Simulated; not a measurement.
Nudged elastic band, with input and output: B₉HN₉Cl (part 1 of 3)

- system: B₉HN₉Cl (slab, 20 atoms in the cell)
- method: DFT PBE-D3(BJ), scalar-relativistic, plane waves, PAW, no spin polarisation

It belongs to a series of runs on one base structure; here: band between the two ends.

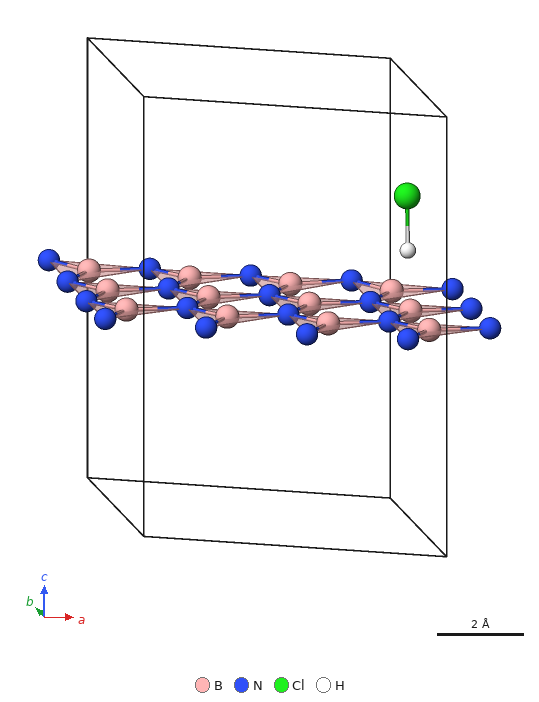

*The structure as given in the input (polyhedral view of the cell of the calculation, with the vacuum cut short, seen slightly off an axis; polyhedra are completed across the faces of the cell).*

The input
```yaml
crystal:
  lattice:
    - [7.53, 0.0, 0.0]
    - [-3.765, 6.521171, 0.0]
    - [0.0, 0.0, 13.0]
  atoms:
    - { symbol: B, position: [0.00174007, -0.01694583, 0.07571161] }
    - { symbol: "N", position: [0.22345834, 0.09465384, 0.07507521] }
    - { symbol: B, position: [0.00175248, 0.31795706, 0.0757248] }
    - { symbol: "N", position: [0.22346474, 0.42806473, 0.07506377] }
    - { symbol: B, position: [0.00136579, 0.65031516, 0.07508415] }
    - { symbol: "N", position: [0.22345342, 0.7613578, 0.07498777] }
    - { symbol: B, position: [0.33451183, -0.01654604, 0.07512233] }
    - { symbol: "N", position: [0.55676137, 0.09465343, 0.07512105] }
    - { symbol: B, position: [0.33464945, 0.31694948, 0.07535989] }
    - { symbol: "N", position: [0.55678453, 0.4280203, 0.0753342] }
    - { symbol: B, position: [0.33451049, 0.65032704, 0.07512899] }
    - { symbol: "N", position: [0.55676533, 0.76136748, 0.07515261] }
    - { symbol: B, position: [0.66689771, -0.01692344, 0.07577206] }
    - { symbol: "N", position: [0.89015119, 0.09470277, 0.07857926] }
    - { symbol: B, position: [0.66784679, 0.31694905, 0.07536692] }
    - { symbol: "N", position: [0.89014822, 0.42805615, 0.07504225] }
    - { symbol: B, position: [0.66785031, 0.65015554, 0.07539363] }
    - { symbol: "N", position: [0.89014955, 0.76135234, 0.07505943] }
    - { symbol: Cl, position: [0.8857636, 1.08573788, 0.34146994] }
    - { symbol: H, position: [0.88908418, 1.09161157, 0.24121971] }
basis:
  ecutwfc: 420.0
kpoints:
  mp_grid: { grid: [2, 2, 1] }
hamiltonian:
  xc: pbe
  dispersion: d3bj
scf:
  occupations: { method: gaussian, width: 0.05 }
  lower_state_search: "off"
neb:
  images: 7
  f_tol: 0.05
  initial_path: idpp
  max_iterations: 44
  final_atoms:
    - { symbol: B, position: [-0.02207958, 0.01062223, 0.06356351] }
    - { symbol: "N", position: [0.2002186, 0.12167625, 0.06321601] }
    - { symbol: B, position: [-0.0220537, 0.34380872, 0.06367869] }
    - { symbol: "N", position: [0.20023002, 0.45497871, 0.06345806] }
    - { symbol: B, position: [-0.02305296, 0.67670922, 0.06398008] }
    - { symbol: "N", position: [0.20022335, 0.78832909, 0.06695756] }
    - { symbol: B, position: [0.31183993, 0.01159192, 0.06396639] }
    - { symbol: "N", position: [0.53354239, 0.12169921, 0.06328901] }
    - { symbol: B, position: [0.31145519, 0.34392202, 0.06335402] }
    - { symbol: "N", position: [0.53353967, 0.45499148, 0.06325692] }
    - { symbol: B, position: [0.31185941, 0.67667159, 0.06411953] }
    - { symbol: "N", position: [0.53355996, 0.7883075, 0.06342793] }
    - { symbol: B, position: [0.64472836, 0.01058653, 0.06364455] }
    - { symbol: "N", position: [0.86685869, 0.12168579, 0.06364048] }
    - { symbol: B, position: [0.6446021, 0.34394618, 0.06335418] }
    - { symbol: "N", position: [0.86685243, 0.45500521, 0.06334496] }
    - { symbol: B, position: [0.64460555, 0.67707004, 0.06336168] }
    - { symbol: "N", position: [0.86686869, 0.78832344, 0.06318052] }
    - { symbol: Cl, position: [1.1973222, 0.79606706, 0.32943396] }
    - { symbol: H, position: [1.19887991, 0.791786, 0.22915665] }
  order_check: true
```

Hardware: 1 thread of AMD EPYC (Zen 4), 16 GiB of memory available, shared host.

Launch command:
```bash
dft run input.yaml --threads 1 --pin off --max-ram 3072MiB --backend cpu --events-out ev --progress --plain --runs-dir out
```

The program's output
```
Warning: neb: disabling space-group detection — the band's intermediate images generally break the endpoint symmetry, so no spatial operation reduces the k-mesh or symmetrises the density, except that a semilocal band can use its path's symmetry ahead of convergence; time reversal is kept, so that k and −k are solved as one point where they differ and the mesh holds both, and exact exchange and, on two spinor components, a DFT+U term hold to it where the run has them: on two components no moment then forms, and a state that bears one, which a typed moment (crystal.atoms[].spin; refused beside efield: under a hybrid functional) reaches, can lie lower, under hf by electronvolts; crystal.symmetry.detect: false (a key that needs symmetry detection or time reversal refuses this as the deck is read) with time_reversal: false beside it drops time reversal too
Engine: dft, x86_64-unknown-linux-gnu
Pseudopotentials: kind: paw
Pseudopotential: B, paw, valence charge 3, recommended cutoff 420 eV (normal), B.paw
Pseudopotential: N, paw, valence charge 5, recommended cutoff 420 eV (normal), N.paw
Pseudopotential: Cl, paw, valence charge 7, recommended cutoff 420 eV (normal), Cl.paw
Pseudopotential: H, paw, valence charge 1, recommended cutoff 420 eV (normal), H.paw
Functional definition: PBE
  parameter kappa = 0.804
  parameter beta = 0.06672455060314922
  exchange = pbe_x(kappa = kappa, mu = beta*pi^2/3)
  correlation = pbe_c(beta = beta)
NEB image 0
Crystal: 20 atoms, lattice volume = 638.357 Å³
Basis set: ecut = 420 eV, 12523 PW (Γ), exchange–correlation on 108×108×180 points (8 copies of the dense FFT grid, shifted against one another)
Bands: 60, of which v1, the nominal top of the filled ones, is band 40 counted from 1 (39 counted from 0)
Symmetry: 1 space group operations
k-points: 4
Non-local potential: B, projectors of the file, l = 0: 2, l = 1: 2, l = 2: 1
Non-local potential: N, projectors of the file, l = 0: 2, l = 1: 2, l = 2: 1
Non-local potential: Cl, projectors of the file, l = 0: 2, l = 1: 2, l = 2: 2
Non-local potential: H, projectors of the file, l = 0: 2, l = 1: 1
PAW form: soft (Blöchl's): semilocal exchange-correlation on the pseudo side does not see the compensation charge
PAW one-centre angular grid: B, 110 points (default); XC on 64 Gauss nodes
PAW one-centre angular grid: N, 110 points (default); XC on 64 Gauss nodes
PAW one-centre angular grid: Cl, 110 points (default); XC on 64 Gauss nodes
PAW one-centre angular grid: H, 110 points (default); XC on 64 Gauss nodes
Initial density: superposition of atomic densities (neutral atoms: chi_scale 0, normalization atom), corrected by the library's trained network
Initial wavefunctions: pseudopotential atomic-orbital guess
Functional: x = pbe(κ = 0.804, μ = 0.2195149727645171), c = pbe(β = 0.06672455060314922)
SCF iter   1: F=—  HF=-5979.684354 eV  |F-HF|=—  |Δ(HF+E_count)|=         —  Δρ=2.57e-3  dr2=5.85e-2  ethr=1.77e-3  ⟨swp⟩=13.8  Hψ=1679  notcnv=0  defer=18
preconditioner: auto → Resta (q_TF=auto, 1.930 Å⁻¹)  ε∞=1.9  [insulator: Δε(μ)=4.605 eV  Ē_g=13.986 eV  σ=0.050 eV  W_gap=1.00  n_scr=84 (ndim 8)  ℏωp=13.1 eV  f_vac=0.643  D(μ)=0.00/eV (n_scr^D=0)  ε∞_Penn≈1.9  vacuum switching on, ρ_ref=1.4e-2 e/Å³]
SCF iter   2: F=—  HF=-5979.674514 eV  |F-HF|=—  |Δ(HF+E_count)|=   9.84e-3  Δρ=1.12e-3  dr2=9.28e-3  ethr=7.31e-5  ⟨swp⟩=2.0  Hψ=397  notcnv=0  defer=54
SCF iter   3: F=—  HF=-5979.675667 eV  |F-HF|=—  |Δ(HF+E_count)|=   1.15e-3  Δρ=3.92e-4  dr2=1.17e-3  ethr=1.16e-5  ⟨swp⟩=2.2  Hψ=308  notcnv=0  defer=54
SCF iter   4: F=—  HF=-5979.676690 eV  |F-HF|=—  |Δ(HF+E_count)|=   1.02e-3  Δρ=1.13e-4  dr2=8.61e-5  ethr=1.47e-6  ⟨swp⟩=3.0  Hψ=364  notcnv=0  defer=54
SCF iter   5: F=—  HF=-5979.676616 eV  |F-HF|=—  |Δ(HF+E_count)|=   7.37e-5  Δρ=4.46e-5  dr2=1.08e-5  ethr=1.08e-7  ⟨swp⟩=2.0  Hψ=401  notcnv=0  defer=54
SCF iter   6: F=—  HF=-5979.676619 eV  |F-HF|=—  |Δ(HF+E_count)|=   2.44e-6  Δρ=1.59e-5  dr2=1.43e-6  ethr=1.35e-8  ⟨swp⟩=2.0  Hψ=344  notcnv=0  defer=54
SCF iter   7: F=-5979.676620 eV  HF=-5979.676620 eV  |F-HF|=1.26e-8  |Δ(HF+E_count)|=   8.67e-7  Δρ=3.74e-6  dr2=7.57e-8  ethr=1.25e-10  ⟨swp⟩=3.0  Hψ=901  notcnv=0
SCF 1 converged in 7 iterations: F = -5979.676620 eV  dr2 = 7.57e-8
  greatest PAW one-centre occupation: 0.908 electrons in one spin orbital (limit 2), on the Cl atom at site 18 (counted from 0), in its partial waves of l = 0
NSCF: frozen V_eff on 4 k-points
NEB image 8
SCF iter   1: F=—  HF=-5979.684601 eV  |F-HF|=—  |Δ(HF+E_count)|=         —  Δρ=2.57e-3  dr2=5.85e-2  ethr=1.77e-3  ⟨swp⟩=13.2  Hψ=1607  notcnv=0  defer=19
preconditioner: auto → Resta (q_TF=auto, 1.930 Å⁻¹)  ε∞=1.9  [insulator: Δε(μ)=4.608 eV  Ē_g=14.001 eV  σ=0.050 eV  W_gap=1.00  n_scr=84 (ndim 8)  ℏωp=13.1 eV  f_vac=0.643  D(μ)=0.00/eV (n_scr^D=0)  ε∞_Penn≈1.9  vacuum switching on, ρ_ref=1.4e-2 e/Å³]
SCF iter   2: F=—  HF=-5979.674486 eV  |F-HF|=—  |Δ(HF+E_count)|=   1.01e-2  Δρ=1.12e-3  dr2=9.27e-3  ethr=7.31e-5  ⟨swp⟩=2.0  Hψ=397  notcnv=0  defer=54
SCF iter   3: F=—  HF=-5979.675631 eV  |F-HF|=—  |Δ(HF+E_count)|=   1.14e-3  Δρ=3.94e-4  dr2=1.18e-3  ethr=1.16e-5  ⟨swp⟩=2.2  Hψ=308  notcnv=0  defer=54
SCF iter   4: F=—  HF=-5979.676623 eV  |F-HF|=—  |Δ(HF+E_count)|=   9.92e-4  Δρ=1.14e-4  dr2=8.93e-5  ethr=1.47e-6  ⟨swp⟩=2.2  Hψ=361  notcnv=0  defer=54
SCF iter   5: F=—  HF=-5979.676583 eV  |F-HF|=—  |Δ(HF+E_count)|=   3.94e-5  Δρ=4.41e-5  dr2=1.06e-5  ethr=1.12e-7  ⟨swp⟩=2.0  Hψ=402  notcnv=0  defer=54
SCF iter   6: F=—  HF=-5979.676586 eV  |F-HF|=—  |Δ(HF+E_count)|=   2.54e-6  Δρ=1.61e-5  dr2=1.45e-6  ethr=1.33e-8  ⟨swp⟩=2.0  Hψ=344  notcnv=0  defer=54
SCF iter   7: F=-5979.676587 eV  HF=-5979.676587 eV  |F-HF|=2.20e-8  |Δ(HF+E_count)|=   9.25e-7  Δρ=3.57e-6  dr2=6.94e-8  ethr=1.25e-10  ⟨swp⟩=3.0  Hψ=908  notcnv=0
SCF 2 converged in 7 iterations: F = -5979.676587 eV  dr2 = 6.94e-8
NSCF: frozen V_eff on 4 k-points
NEB end point (image 0): max|allowed force component| = 2.363e-2 eV/Å (the criterion of neb.relax_end_points is 1.000e-2)
NEB end point (image 8): max|allowed force component| = 2.817e-2 eV/Å (the criterion of neb.relax_end_points is 1.000e-2)
NEB image 1
SCF iter   1: F=—  HF=-5979.608473 eV  |F-HF|=—  |Δ(HF+E_count)|=         —  Δρ=2.43e-3  dr2=4.31e-2  ethr=1.77e-3  ⟨swp⟩=13.8  Hψ=1718  notcnv=0  defer=17
preconditioner: auto → Resta (q_TF=auto, 1.930 Å⁻¹)  ε∞=1.9  [insulator: Δε(μ)=4.453 eV  Ē_g=13.931 eV  σ=0.050 eV  W_gap=1.00  n_scr=84 (ndim 8)  ℏωp=13.1 eV  f_vac=0.641  D(μ)=0.00/eV (n_scr^D=0)  ε∞_Penn≈1.9  vacuum switching on, ρ_ref=1.4e-2 e/Å³]
SCF iter   2: F=—  HF=-5979.604974 eV  |F-HF|=—  |Δ(HF+E_count)|=   3.50e-3  Δρ=1.10e-3  dr2=7.90e-3  ethr=5.38e-5  ⟨swp⟩=2.0  Hψ=397  notcnv=0  defer=54
SCF iter   3: F=—  HF=-5979.606947 eV  |F-HF|=—  |Δ(HF+E_count)|=   1.97e-3  Δρ=3.82e-4  dr2=9.82e-4  ethr=9.88e-6  ⟨swp⟩=2.5  Hψ=329  notcnv=0  defer=54
[...]
NEB image 2
preconditioner: auto → Resta (q_TF=auto, 1.930 Å⁻¹)  ε∞=1.9  [insulator: Δε(μ)=4.327 eV  Ē_g=13.891 eV  σ=0.050 eV  W_gap=1.00  n_scr=84 (ndim 8)  ℏωp=13.1 eV  f_vac=0.638  D(μ)=0.00/eV (n_scr^D=0)  ε∞_Penn≈1.9  vacuum switching on, ρ_ref=1.4e-2 e/Å³]
NEB image 3
preconditioner: auto → Resta (q_TF=auto, 1.930 Å⁻¹)  ε∞=1.9  [insulator: Δε(μ)=4.267 eV  Ē_g=13.869 eV  σ=0.050 eV  W_gap=1.00  n_scr=84 (ndim 8)  ℏωp=13.1 eV  f_vac=0.636  D(μ)=0.00/eV (n_scr^D=0)  ε∞_Penn≈1.9  vacuum switching on, ρ_ref=1.4e-2 e/Å³]
NEB image 4
preconditioner: auto → Resta (q_TF=auto, 1.930 Å⁻¹)  ε∞=1.9  [insulator: Δε(μ)=4.294 eV  Ē_g=13.873 eV  σ=0.050 eV  W_gap=1.00  n_scr=84 (ndim 8)  ℏωp=13.1 eV  f_vac=0.636  D(μ)=0.00/eV (n_scr^D=0)  ε∞_Penn≈1.9  vacuum switching on, ρ_ref=1.4e-2 e/Å³]
  greatest PAW one-centre occupation: 0.909 electrons in one spin orbital (limit 2), on the Cl atom at site 18 (counted from 0), in its partial waves of l = 0
NEB image 5
preconditioner: auto → Resta (q_TF=auto, 1.930 Å⁻¹)  ε∞=1.9  [insulator: Δε(μ)=4.321 eV  Ē_g=13.882 eV  σ=0.050 eV  W_gap=1.00  n_scr=84 (ndim 8)  ℏωp=13.1 eV  f_vac=0.637  D(μ)=0.00/eV (n_scr^D=0)  ε∞_Penn≈1.9  vacuum switching on, ρ_ref=1.4e-2 e/Å³]
NEB image 6
preconditioner: auto → Resta (q_TF=auto, 1.930 Å⁻¹)  ε∞=1.9  [insulator: Δε(μ)=4.376 eV  Ē_g=13.906 eV  σ=0.050 eV  W_gap=1.00  n_scr=84 (ndim 8)  ℏωp=13.1 eV  f_vac=0.638  D(μ)=0.00/eV (n_scr^D=0)  ε∞_Penn≈1.9  vacuum switching on, ρ_ref=1.4e-2 e/Å³]
NEB image 7
preconditioner: auto → Resta (q_TF=auto, 1.930 Å⁻¹)  ε∞=1.9  [insulator: Δε(μ)=4.469 eV  Ē_g=13.943 eV  σ=0.050 eV  W_gap=1.00  n_scr=84 (ndim 8)  ℏωp=13.1 eV  f_vac=0.640  D(μ)=0.00/eV (n_scr^D=0)  ε∞_Penn≈1.9  vacuum switching on, ρ_ref=1.4e-2 e/Å³]
NEB iter   1: max|band force component| = 1.506e0 eV/Å  barrier→ = 0.2506 eV  barrier← = 0.2506 eV  Δτ_max = 0.2000 Å  (63 SCF iters)
NEB image 1
Initial density: handed on by an earlier stage of this run
Initial wavefunctions: those handed on with the density
preconditioner: auto → Resta (q_TF=auto, 1.930 Å⁻¹)  ε∞=1.9  [insulator: Δε(μ)=4.527 eV  Ē_g=14.007 eV  σ=0.050 eV  W_gap=1.00  n_scr=84 (ndim 8)  ℏωp=13.1 eV  f_vac=0.646  D(μ)=0.00/eV (n_scr^D=0)  ε∞_Penn≈1.9  vacuum switching on, ρ_ref=1.4e-2 e/Å³]
NEB image 2
preconditioner: auto → Resta (q_TF=auto, 1.930 Å⁻¹)  ε∞=1.9  [insulator: Δε(μ)=4.375 eV  Ē_g=13.974 eV  σ=0.050 eV  W_gap=1.00  n_scr=84 (ndim 8)  ℏωp=13.1 eV  f_vac=0.645  D(μ)=0.00/eV (n_scr^D=0)  ε∞_Penn≈1.9  vacuum switching on, ρ_ref=1.4e-2 e/Å³]
NEB image 3
preconditioner: auto → Resta (q_TF=auto, 1.930 Å⁻¹)  ε∞=1.9  [insulator: Δε(μ)=4.358 eV  Ē_g=13.955 eV  σ=0.050 eV  W_gap=1.00  n_scr=84 (ndim 8)  ℏωp=13.1 eV  f_vac=0.642  D(μ)=0.00/eV (n_scr^D=0)  ε∞_Penn≈1.9  vacuum switching on, ρ_ref=1.4e-2 e/Å³]
NEB image 4
preconditioner: auto → Resta (q_TF=auto, 1.930 Å⁻¹)  ε∞=1.9  [insulator: Δε(μ)=4.392 eV  Ē_g=13.960 eV  σ=0.050 eV  W_gap=1.00  n_scr=84 (ndim 8)  ℏωp=13.1 eV  f_vac=0.642  D(μ)=0.00/eV (n_scr^D=0)  ε∞_Penn≈1.9  vacuum switching on, ρ_ref=1.4e-2 e/Å³]
NEB image 5
preconditioner: auto → Resta (q_TF=auto, 1.930 Å⁻¹)  ε∞=1.9  [insulator: Δε(μ)=4.478 eV  Ē_g=13.961 eV  σ=0.050 eV  W_gap=1.00  n_scr=84 (ndim 8)  ℏωp=13.1 eV  f_vac=0.643  D(μ)=0.00/eV (n_scr^D=0)  ε∞_Penn≈1.9  vacuum switching on, ρ_ref=1.4e-2 e/Å³]
NEB image 6
preconditioner: auto → Resta (q_TF=auto, 1.930 Å⁻¹)  ε∞=1.9  [insulator: Δε(μ)=4.516 eV  Ē_g=13.974 eV  σ=0.050 eV  W_gap=1.00  n_scr=84 (ndim 8)  ℏωp=13.1 eV  f_vac=0.645  D(μ)=0.00/eV (n_scr^D=0)  ε∞_Penn≈1.9  vacuum switching on, ρ_ref=1.4e-2 e/Å³]
NEB image 7
preconditioner: auto → Resta (q_TF=auto, 1.930 Å⁻¹)  ε∞=1.9  [insulator: Δε(μ)=4.595 eV  Ē_g=14.007 eV  σ=0.050 eV  W_gap=1.00  n_scr=84 (ndim 8)  ℏωp=13.1 eV  f_vac=0.646  D(μ)=0.00/eV (n_scr^D=0)  ε∞_Penn≈1.9  vacuum switching on, ρ_ref=1.4e-2 e/Å³]
NEB iter   2: max|band force component| = 6.139e-1 eV/Å  barrier→ = 0.0933 eV  barrier← = 0.0933 eV  Δτ_max = 0.2000 Å  (54 SCF iters)
[... from here on the SCF iterations and repeated set-up lines of each step are left out, up to the last step ...]
NEB image 1
NEB image 2
NEB image 3
NEB image 4
NEB image 5
NEB image 6
NEB image 7
NEB iter   3: max|band force component| = 2.392e-1 eV/Å  barrier→ = 0.0614 eV  barrier← = 0.0613 eV  CI = image 3  Δτ_max = 0.2000 Å  (50 SCF iters)
NEB image 1
NEB image 2
NEB image 3
NEB image 4
NEB image 5
NEB image 6
NEB image 7
NEB iter   4: max|band force component| = 1.278e-1 eV/Å  barrier→ = 0.0565 eV  barrier← = 0.0565 eV  CI = image 3  Δτ_max = 0.2000 Å  (48 SCF iters)
NEB image 1
NEB image 2
NEB image 3
NEB image 4
NEB image 5
NEB image 6
NEB image 7
NEB iter   5: max|band force component| = 6.087e-2 eV/Å  barrier→ = 0.0544 eV  barrier← = 0.0543 eV  CI = image 3  Δτ_max = 0.2000 Å  (45 SCF iters)
NEB image 1
NEB image 2
NEB image 3
NEB image 4
NEB image 5
NEB image 6
NEB image 7
NEB iter   6: max|band force component| = 9.562e-2 eV/Å  barrier→ = 0.0539 eV  barrier← = 0.0538 eV  CI = image 3  Δτ_max = 0.1000 Å  (46 SCF iters)
NEB image 1
NEB image 2
NEB image 3
NEB image 4
NEB image 5
NEB image 6
NEB image 7
NEB iter   7: max|band force component| = 5.506e-2 eV/Å  barrier→ = 0.0532 eV  barrier← = 0.0532 eV  CI = image 3  Δτ_max = 0.1004 Å  (42 SCF iters)
NEB image 1
preconditioner: auto → Resta (q_TF=auto, 1.930 Å⁻¹)  ε∞=1.9  [insulator: Δε(μ)=4.640 eV  Ē_g=14.029 eV  σ=0.050 eV  W_gap=1.00  n_scr=84 (ndim 8)  ℏωp=13.1 eV  f_vac=0.646  D(μ)=0.00/eV (n_scr^D=0)  ε∞_Penn≈1.9  vacuum switching on, ρ_ref=1.4e-2 e/Å³]
NEB image 2
NEB image 3
preconditioner: auto → Resta (q_TF=auto, 1.930 Å⁻¹)  ε∞=1.9  [insulator: Δε(μ)=4.546 eV  Ē_g=13.964 eV  σ=0.050 eV  W_gap=1.00  n_scr=84 (ndim 8)  ℏωp=13.1 eV  f_vac=0.644  D(μ)=0.00/eV (n_scr^D=0)  ε∞_Penn≈1.9  vacuum switching on, ρ_ref=1.4e-2 e/Å³]
NEB image 4
preconditioner: auto → Resta (q_TF=auto, 1.930 Å⁻¹)  ε∞=1.9  [insulator: Δε(μ)=4.633 eV  Ē_g=14.010 eV  σ=0.050 eV  W_gap=1.00  n_scr=84 (ndim 8)  ℏωp=13.1 eV  f_vac=0.646  D(μ)=0.00/eV (n_scr^D=0)  ε∞_Penn≈1.9  vacuum switching on, ρ_ref=1.4e-2 e/Å³]
NEB image 5
preconditioner: auto → Resta (q_TF=auto, 1.930 Å⁻¹)  ε∞=1.9  [insulator: Δε(μ)=4.639 eV  Ē_g=14.009 eV  σ=0.050 eV  W_gap=1.00  n_scr=84 (ndim 8)  ℏωp=13.1 eV  f_vac=0.645  D(μ)=0.00/eV (n_scr^D=0)  ε∞_Penn≈1.9  vacuum switching on, ρ_ref=1.4e-2 e/Å³]
NEB image 6
preconditioner: auto → Resta (q_TF=auto, 1.930 Å⁻¹)  ε∞=1.9  [insulator: Δε(μ)=4.533 eV  Ē_g=13.972 eV  σ=0.050 eV  W_gap=1.00  n_scr=84 (ndim 8)  ℏωp=13.1 eV  f_vac=0.644  D(μ)=0.00/eV (n_scr^D=0)  ε∞_Penn≈1.9  vacuum switching on, ρ_ref=1.4e-2 e/Å³]
NEB image 7
preconditioner: auto → Resta (q_TF=auto, 1.930 Å⁻¹)  ε∞=1.9  [insulator: Δε(μ)=4.638 eV  Ē_g=14.016 eV  σ=0.050 eV  W_gap=1.00  n_scr=84 (ndim 8)  ℏωp=13.1 eV  f_vac=0.646  D(μ)=0.00/eV (n_scr^D=0)  ε∞_Penn≈1.9  vacuum switching on, ρ_ref=1.4e-2 e/Å³]
NEB image 1
NSCF: frozen V_eff on 4 k-points
NEB image 2
NSCF: frozen V_eff on 4 k-points
NEB image 4
NSCF: frozen V_eff on 4 k-points
```

Run time: the PBE-D3(BJ) path search behind this (20 atoms in its input) took 7.3 min of wall time on one thread of AMD EPYC 9R14 (Zen 4). The machine was shared, and the program was a development build.
